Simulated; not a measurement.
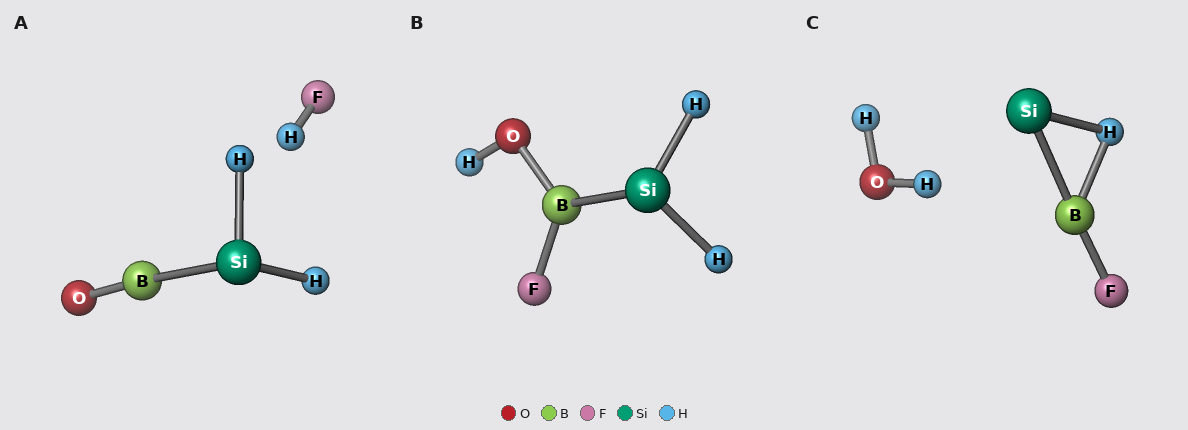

3 stationary structures of one formula. The species has charge −1 and is a spin singlet. Geometries: PBE0-D4/def2-TZVPD. Electronic energies: RHF-CCSD(T) (frozen core)/def2-TZVPPD, without zero-point energy. No frequency run is at hand to confirm each as a minimum. Each is one conformer, not always the lowest.

Which is lowest in energy, and by how much?

Answer. B is lowest (C1); A lies 0.463 eV above it (C1), C lies 2.315 eV above it (C1).

Cost: 3 timed runs behind this (CCSD(T)/def2-TZVPPD; inputs of 7 atoms) took 92 to 95 s of wall time each, on 2 threads of Arm Neoverse V2. The hosts were shared, so the times are rough. The program was a development build.
